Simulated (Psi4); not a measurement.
# As4 (arsenic tetramer): a chain of runs, part 2 of 2

Psi4 1.11.

## 6. The doublet anion: a structure relaxation at UPBE0/def2-SVPD (density fitting) (run 5)

Contents of input.inp:

```
memory 1600 MB

molecule {
  -1 2
  As     0.409889    -1.041978     0.984366
  As    -0.245895     1.286575     0.711815
  As    -1.248440    -0.432551    -0.690614
  As     1.084436     0.187954    -1.005557
  units angstrom
  symmetry c1
}

set {
  basis        def2-SVPD
  reference    uks
  geom_maxiter 50
}

optimize("pbe0")
```

Command:

```console
$ psi4 -i input.inp -o input.out -n 1
```

input.out:

```text
Psi4 1.11 release

gradient() will perform analytic gradient computation.

   => Loading Basis Set <=

    Name: DEF2-SVPD
    Role: ORBITAL
    Keyword: BASIS

         ---------------------------------------------------------
                                   SCF
                              UKS Reference
                        1 Threads,   1525 MiB Core
         ---------------------------------------------------------

  ==> Geometry <==

    Molecular point group: c1
    Full point group: C1

    Geometry (in Angstrom), charge = -1, multiplicity = 2:

[... 88 lines left out ...]
    Weights Tolerance      =       1.00E-15
[... 57 lines left out ...]
   @DF-UKS iter   1: -8937.63707892662023   -8.86987e+00   2.91610e-02 ADIIS/DIIS
[... 2 lines left out ...]
   @DF-UKS iter   4: -8941.18156244987767    9.29852e-02   3.71516e-03 ADIIS/DIIS
[... 2 lines left out ...]
   @DF-UKS iter   7: -8941.41681549083660   -2.26398e-04   2.03203e-04 ADIIS/DIIS
[... 3 lines left out ...]
   @DF-UKS iter  91: -8941.41745569091472   -1.24601e-09   2.07649e-08 DIIS
[... 2 lines left out ...]
   @DF-UKS iter  94: -8941.41745568894657    1.59707e-09   2.00741e-08 DIIS
[... 2 lines left out ...]
   @DF-UKS iter  97: -8941.41745568969782    1.01863e-09   1.90278e-08 DIIS
[... 2 lines left out ...]
   @DF-UKS iter 100: -8941.41745569011618    9.69521e-10   1.78788e-08 DIIS
[... 1 line left out ...]
PsiException: Could not converge SCF iterations in 100 iterations.

  Failed to converge.

psi4.driver.p4util.exceptions.SCFConvergenceError: Could not converge SCF iterations in 100 iterations.

Printing out the relevant lines from the Psithon --> Python processed input file:
    """)
    core.IO.set_default_namespace("")
    core.set_global_option("BASIS", "def2-SVPD")
    core.set_global_option("REFERENCE", "uks")
    core.set_global_option("GEOM_MAXITER", 50)
--> optimize("pbe0")

!-------------------------------------------------------!
!                                                       !
!  Could not converge SCF iterations in 100 iterations. !
!                                                       !
!-------------------------------------------------------!

    Psi4 run time: 0:01:04.04
```

Wall time 65 s (1 thread of Intel Xeon 6975P-C (Granite Rapids), shared host); peak memory 0.74 GiB.

The run stopped without converging.

## 7. The doublet anion: a structure relaxation at UPBE0/def2-SVPD (density fitting) (run 6)

input.inp, as its differences from that of step 6:

```diff
@@ -13,5 +13,9 @@
 set {
-  basis        def2-SVPD
-  reference    uks
-  geom_maxiter 50
+  basis              def2-SVPD
+  reference          uks
+  geom_maxiter       50
+  level_shift        0.3
+  level_shift_cutoff 1e-09
+  d_convergence      1e-06
+  maxiter            150
 }
```

Command:

```console
$ psi4 -i input.inp -o input.out -n 1
```

input.out:

```text
Psi4 1.11 release

gradient() will perform analytic gradient computation.

   => Loading Basis Set <=

    Name: DEF2-SVPD
    Role: ORBITAL
    Keyword: BASIS

         ---------------------------------------------------------
                                   SCF
                              UKS Reference
                        1 Threads,   1525 MiB Core
         ---------------------------------------------------------

  ==> Geometry <==

    Molecular point group: c1
    Full point group: C1

    Geometry (in Angstrom), charge = -1, multiplicity = 2:

[... 88 lines left out ...]
    Weights Tolerance      =       1.00E-15
[... 57 lines left out ...]
   @DF-UKS iter   1: -8937.63707892662023   -8.86987e+00   2.91610e-02 DIIS/ADIIS/SHIFT
[... 2 lines left out ...]
   @DF-UKS iter   4: -8941.41515181276918   -3.57776e-02   3.90950e-04 DIIS/ADIIS/SHIFT
[... 2 lines left out ...]
   @DF-UKS iter   7: -8941.41749797985540   -5.13491e-05   1.97564e-05 DIIS/SHIFT
[... 3 lines left out ...]
   @DF-UKS iter 141: -8941.41751060166280    1.22657e-06   6.92969e-06 DIIS/SHIFT
[... 2 lines left out ...]
   @DF-UKS iter 144: -8941.41751172516888   -1.42670e-06   2.69710e-06 DIIS/SHIFT
[... 2 lines left out ...]
   @DF-UKS iter 147: -8941.41751283167650   -2.69432e-07   2.29587e-06 DIIS/SHIFT
[... 2 lines left out ...]
   @DF-UKS iter 150: -8941.41751350482809   -2.47675e-07   2.50193e-06 DIIS/SHIFT
[... 1 line left out ...]
PsiException: Could not converge SCF iterations in 150 iterations.

  Failed to converge.

psi4.driver.p4util.exceptions.SCFConvergenceError: Could not converge SCF iterations in 150 iterations.

Printing out the relevant lines from the Psithon --> Python processed input file:
    core.set_global_option("GEOM_MAXITER", 50)
    core.set_global_option("LEVEL_SHIFT", 0.3)
    core.set_global_option("LEVEL_SHIFT_CUTOFF", 1e-09)
    core.set_global_option("D_CONVERGENCE", 1e-06)
    core.set_global_option("MAXITER", 150)
--> optimize("pbe0")

!-------------------------------------------------------!
!                                                       !
!  Could not converge SCF iterations in 150 iterations. !
!                                                       !
!-------------------------------------------------------!

    Psi4 run time: 0:01:34.87
```

It took 96 s on 1 thread of Intel Xeon 6975P-C (Granite Rapids), shared host; peak memory 0.75 GiB.

The iterations ended before the threshold was met.

## 8. The doublet anion: a geometry optimisation at UPBE0/def2-SVPD (density fitting) (run 7)

Contents of input.inp:

```
memory 1600 MB

molecule {
  -1 2
  As     0.409889    -1.041978     0.984366
  As    -0.245895     1.286575     0.711815
  As    -1.248440    -0.432551    -0.690614
  As     1.084436     0.187954    -1.005557
  units angstrom
  symmetry c1
}

set {
  basis                   def2-SVPD
  reference               uks
  geom_maxiter            50
  d_convergence           1e-06
  maxiter                 100
  soscf                   true
  soscf_start_convergence 0.001
}

optimize("pbe0")
```

Command:

```console
$ psi4 -i input.inp -o input.out -n 1
```

input.out:

```text
[...]
  Running in c1 symmetry.
[...]
  Nuclear repulsion = 1420.263655043720519
[...]
  Multiplicity = 2
[...]
  Nalpha       = 67
  Nbeta        = 66
[...]
    Number of basis functions: 152
[...]
   @DF-UKS iter   1: -8937.63707892662023   -8.86987e+00   2.91610e-02 ADIIS/DIIS
[...]
   @DF-UKS iter   5: -8941.45286090547961   -2.91038e-11   2.84907e-09 SOKS, nmicro=conv
[...]
   @S^2 Observed:                7.583487708E-01
[...]
    Orbital Energies [Eh]
    ---------------------
    Alpha Occupied:
       1A   -426.017876     2A   -426.017865     3A   -425.994103
       4A   -425.994079     5A    -53.794631     6A    -53.794624
       7A    -53.770845     8A    -53.770827     9A    -48.055554
      10A    -48.055553    11A    -48.055378    12A    -48.055375
      13A    -48.054889    14A    -48.054877    15A    -48.032201
      16A    -48.032196    17A    -48.031802    18A    -48.031799
      19A    -48.031055    20A    -48.031049    21A     -6.899038
      22A     -6.899014    23A     -6.875285    24A     -6.875282
      25A     -4.941807    26A     -4.941599    27A     -4.940475
      28A     -4.940457    29A     -4.938661    30A     -4.938640
      31A     -4.918927    32A     -4.918926    33A     -4.917249
      34A     -4.917247    35A     -4.913814    36A     -4.913812
[...]
  @DF-UKS Final Energy: -8941.45286090547961
   => Energetics <=
    Nuclear Repulsion Energy =           1372.3576093271303762
    One-Electron Energy =              -15224.1484726842973032
    Two-Electron Energy =                5160.3982222600316163
    DFT Exchange-Correlation Energy =    -250.0602198083429357
    Empirical Dispersion Energy =           0.0000000000000000
    VV10 Nonlocal Energy =                  0.0000000000000000
    Total Energy =                      -8941.4528609054796107
[...]
 Multipole Moments:
 ------------------------------------------------------------------------------------
     Multipole            Electronic (a.u.)      Nuclear  (a.u.)        Total (a.u.)
 ------------------------------------------------------------------------------------
 L = 1.  Multiply by 2.5417464519 to convert [e a0] to [Debye]
 Dipole X            :         -0.3094263           -0.0000000           -0.3094263
 Dipole Y            :          0.1768389            0.0000000            0.1768389
 Dipole Z            :          0.0044071            0.0000000            0.0044071
 Magnitude           :                                                    0.3564212
[...]
  -Total Gradient:
     Atom            X                  Y                   Z
    ------   -----------------  -----------------  -----------------
       1       -0.000026331804     0.000068701523    -0.000063167549
       2       -0.000007141356    -0.000005372166    -0.000002809282
       3        0.000001341819     0.000008309051     0.000004088434
       4       -0.000070054052    -0.000013220470     0.000063357661
[...]
    Final optimized geometry and variables:
    Molecular point group: c1
    Full point group: C1
    Geometry (in Angstrom), charge = -1, multiplicity = 2:
    AS           0.224723201224    -1.137588102202     1.233873660529
    AS          -0.151268578435     1.217920269156     0.701506458075
    AS          -1.141002379045    -0.479366431971    -0.683110544670
    AS           1.067547756256     0.399034265017    -1.252269573935
    Psi4 run time: 0:06:15.34
[...]
```

Standard output:

```text
Optimizer: Optimization complete!
```

Wall time 6.3 min (1 thread of Intel Xeon 6975P-C (Granite Rapids), shared host); peak memory 0.88 GiB.

Steps, from the record of the run:

```csv
step,energy from the first frame kept (eV),largest force (eV/Å)
0,0.0000,3.5518
1,-0.5604,1.8123
2,-0.8225,0.8330
3,-0.9075,0.3169
4,-0.9220,0.0759
5,-0.9227,0.0183
6,-0.9227,0.0050
```

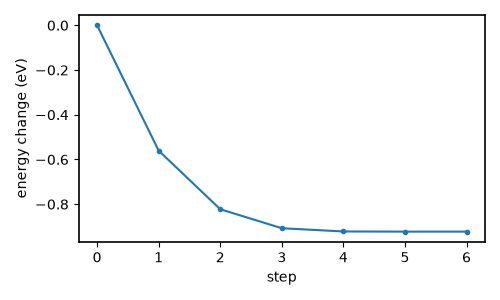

Energy along the run.

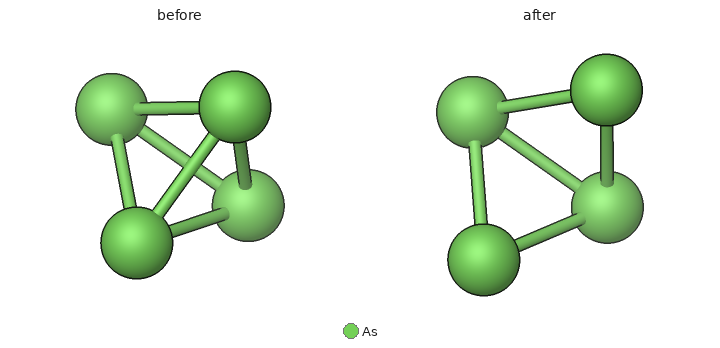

Before and after, at one scale.

After the run. Bond lengths: As1–As2 2.444 Å, As1–As3 2.444 Å, As2–As3 2.404 Å, As2–As4 2.444 Å, As3–As4 2.444 Å. Angles: As1–As2–As3 60.5°, As1–As2–As4 77.0°, As3–As2–As4 60.5°, As2–As1–As3 58.9°, As1–As3–As2 60.5°, As1–As3–As4 77.0°, As2–As3–As4 60.5°, As2–As4–As3 58.9°.

## 9. What came out

This closing draws on all 2 parts.

| quantity | value |
| --- | --- |
| run 1, PBE0/def2-SVPD: total energy at the end | -8941.43986 Eh |
| run 1, PBE0/def2-SVPD: dipole moment | 0.00 D |
| run 1, PBE0/def2-SVPD: HOMO energy | -7.00 eV |
| run 1, PBE0/def2-SVPD: LUMO energy | -1.06 eV |
| run 1, PBE0/def2-SVPD: HOMO–LUMO gap | 5.94 eV |
| doublet cation, run 2: total energy | -8941.11362 Eh |
| doublet cation, run 2: HOMO energy (highest over α and β) | -12.42 eV |
| doublet cation, run 2: LUMO energy (lowest over α and β) | -10.76 eV |
| doublet cation, run 2: ⟨S²⟩ | 0.756 |
| doublet cation, run 3: total energy at the end | -8941.12925 Eh |
| doublet cation, run 3: HOMO energy (highest over α and β) | -12.10 eV |
| doublet cation, run 3: LUMO energy (lowest over α and β) | -9.83 eV |
| doublet cation, run 3: ⟨S²⟩ | 0.760 |
| doublet anion, run 4: total energy | -8941.41746 Eh |
| doublet anion, run 4: HOMO energy (highest over α and β) | 2.26 eV |
| doublet anion, run 4: LUMO energy (lowest over α and β) | 3.48 eV |
| doublet anion, run 4: ⟨S²⟩ | 0.760 |
| doublet anion, run 7: total energy at the end | -8941.45286 Eh |
| doublet anion, run 7: HOMO energy (highest over α and β) | 0.21 eV |
| doublet anion, run 7: LUMO energy (lowest over α and β) | 2.59 eV |
| doublet anion, run 7: ⟨S²⟩ | 0.758 |
| doublet anion, run 5 | no result (not converged) |
| doublet anion, run 6 | no result (not converged) |
| adiabatic electron affinity (to the doublet anion, no zero-point term) | 0.354 eV |
| adiabatic ionisation energy (to the doublet cation, no zero-point term) | 8.452 eV |

**Reading.** The adiabatic electron affinity (to the doublet anion, no zero-point term) is 0.35 eV (34.1 kJ/mol). The second species lost a bond as it relaxed, so this leads to another structure. The adiabatic ionisation energy (to the doublet cation, no zero-point term) is 8.45 eV (815 kJ/mol). The optimisation (run 1, PBE0/def2-SVPD) took 3 steps and changed the energy by -0.002 eV. The optimisation (doublet cation, run 3) took 6 steps and changed the energy by -0.425 eV. The HOMO (doublet anion, run 4) lies at positive energy, 2.26 eV; only total energies tell whether the electron is bound. 2 of the 7 runs did not end normally.
